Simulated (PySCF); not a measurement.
**NMR shielding calculation, with input and output: C₃H₁₀AsGa**

C₃H₁₀AsGa, SMILES C=CC[AsH2+][GaH3-], computed with GIAO BP86/pcSseg-0 NMR shielding, non-relativistic, gas phase (PySCF 2.14.0).

The geometry comes from this level: GFN2-xTB. Figures and captions count atoms from 1; the log counts them from 0 in places.

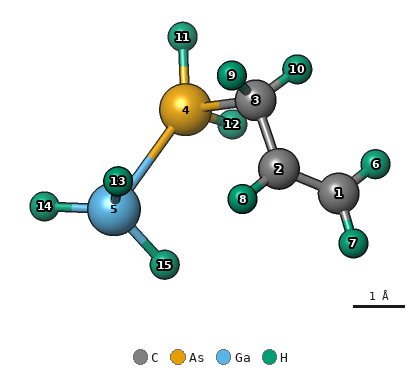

**Figure 1.** The structure (ball-and-stick view, seen at a tilt; atoms are numbered from 1 in the order of the input). Sticks mark near contacts.

## Input
```
{"job": {"kind": "nmr", "xc": "BP86", "basis": "pcSseg-0", "pop": false}, "charge": 0, "multiplicity": 1}
C     -2.102368     0.961628    -0.500089
C     -0.966655     0.802735     0.155088
C     -0.666398    -0.359668     1.042377
As     0.699450    -1.488277     0.152004
Ga     2.366771     0.432285    -0.673527
H     -2.911056     0.252117    -0.409953
H     -2.278218     1.810579    -1.137722
H     -0.163922     1.532897     0.057470
H     -0.226496    -0.011284     1.984810
H     -1.568964    -0.940392     1.256587
H      0.587933    -2.666135     1.078354
H     -0.225133    -2.132863    -0.828550
H      2.263821     1.270963     0.641432
H      3.714972    -0.286156    -0.952756
H      1.471849     0.829561    -1.887440
```

The first line tells a small driver script what to run in PySCF; the rest is the geometry in Å.

Run as:
```bash
OMP_NUM_THREADS=1 python <driver script> task.json out
```

## The program's output
```
coarse grid: 55008 points
cycle   1  E = -4276.5000331588  dE = -2.027e+00  |g| = 4.257e-01  |ddm| = 3.798e+00
cycle   2  E = -4276.4615625194  dE =  3.847e-02  |g| = 5.220e-01  |ddm| = 1.288e+00
cycle   3  E = -4276.5402360256  dE = -7.867e-02  |g| = 1.008e-01  |ddm| = 9.023e-01
cycle   4  E = -4276.5428962939  dE = -2.660e-03  |g| = 4.194e-02  |ddm| = 1.792e-01
cycle   5  E = -4276.5433113506  dE = -4.151e-04  |g| = 1.493e-02  |ddm| = 5.749e-02
cycle   6  E = -4276.5433683446  dE = -5.699e-05  |g| = 5.039e-03  |ddm| = 2.154e-02
cycle   7  E = -4276.5433752381  dE = -6.893e-06  |g| = 7.723e-04  |ddm| = 6.349e-03
final grid: 113712 points
cycle   8  E = -4276.5435109878  dE = -1.354e-07  |g| = 1.076e-03  |ddm| = 4.306e-03
cycle   9  E = -4276.5435101244  dE =  8.634e-07  |g| = 2.008e-03  |ddm| = 4.180e-03
cycle  10  E = -4276.5435112664  dE = -1.142e-06  |g| = 4.540e-04  |ddm| = 2.746e-03
cycle  11  E = -4276.5435113229  dE = -5.651e-08  |g| = 7.398e-05  |ddm| = 5.451e-04
cycle  12  E = -4276.5435113244  dE = -1.470e-09  |g| = 1.120e-05  |ddm| = 9.733e-05
cycle  13  E = -4276.5435113244  dE = -9.095e-12  |g| = 3.168e-06  |ddm| = 2.783e-05
```

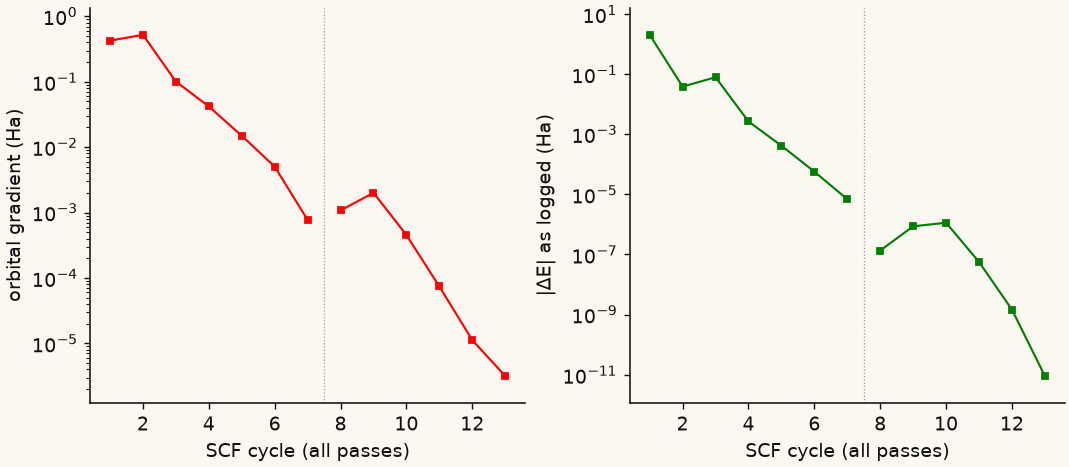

**Figure 2.** Convergence of the self-consistent field: orbital gradient and size of the energy change against the SCF cycle. The dotted line marks the change from a coarse to the final integration grid. The first 7 cycles use a coarse grid, the final grid takes over at cycle 8, and the field converges after 13 cycles in all.

```
converged SCF energy = -4276.5435113244

GIAO shielding tensors (ppm)
atom      isotropic    diamagn.    paramagn.     s11        s22        s33       span
  0 C       64.488     256.563    -192.074    -43.642     75.777    161.330    204.973
  1 C       48.077     260.531    -212.454    -70.181     46.432    167.979    238.160
  2 C      160.196     253.038     -92.842    140.750    162.095    177.744     36.994
  3 As    1744.999    2868.539   -1123.540   1557.775   1734.270   1942.953    385.179
  4 Ga    1649.927    2629.866    -979.939   1579.913   1637.801   1732.066    152.152
  5 H       27.531      31.338      -3.807     23.948     26.769     31.876      7.928
  6 H       27.613      29.658      -2.045     24.539     26.778     31.521      6.981
  7 H       26.392      31.375      -4.983     23.366     24.153     31.659      8.294
  8 H       30.638      31.904      -1.265     26.318     28.211     37.387     11.069
  9 H       30.363      33.824      -3.461     24.805     28.503     37.780     12.975
 10 H       28.643      29.906      -1.263     20.821     23.379     41.729     20.908
 11 H       29.247      30.516      -1.269     21.929     24.685     41.127     19.198
 12 H       27.578      29.723      -2.145     20.690     26.020     36.026     15.336
 13 H       27.813      28.949      -1.135     20.903     24.180     38.356     17.453
 14 H       27.523      29.528      -2.005     20.531     25.910     36.127     15.597
```

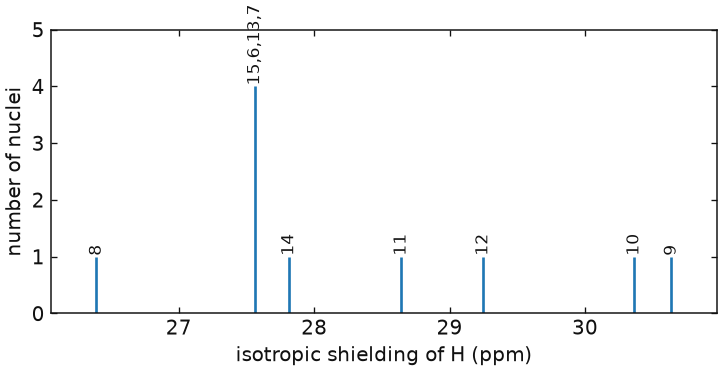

**Figure 3.** Isotropic shieldings of the hydrogen nuclei in this fixed geometry, labelled by atom number; shielding grows to the right, so chemical shift grows to the left. The least shielded is H8 (26.4 ppm), the most shielded H9 (30.6 ppm).

## Key numbers

| quantity | value |
| --- | --- |
| outcome | converged |
| total energy | −4276.543511 hartree |
| HOMO | −6.67 eV |
| LUMO | −1.65 eV |
| dipole moment | 4.34 D |
| isotropic shielding, C | 48.1 to 160.2 ppm |
| isotropic shielding, As | 1745.0 ppm |
| isotropic shielding, Ga | 1649.9 ppm |
| isotropic shielding, H | 26.4 to 30.6 ppm |
| hardware | 1 CPU thread, shared host |
| wall time | 15 s |
| peak memory | 0.58 GiB |

## Notes

Settings chosen away from the usual ones: BP86/pcSseg-0. Spin–orbit coupling is left out, which matters for the heavy atoms.

Hardware used: one thread of Arm Neoverse V1. The machine was shared with other jobs.
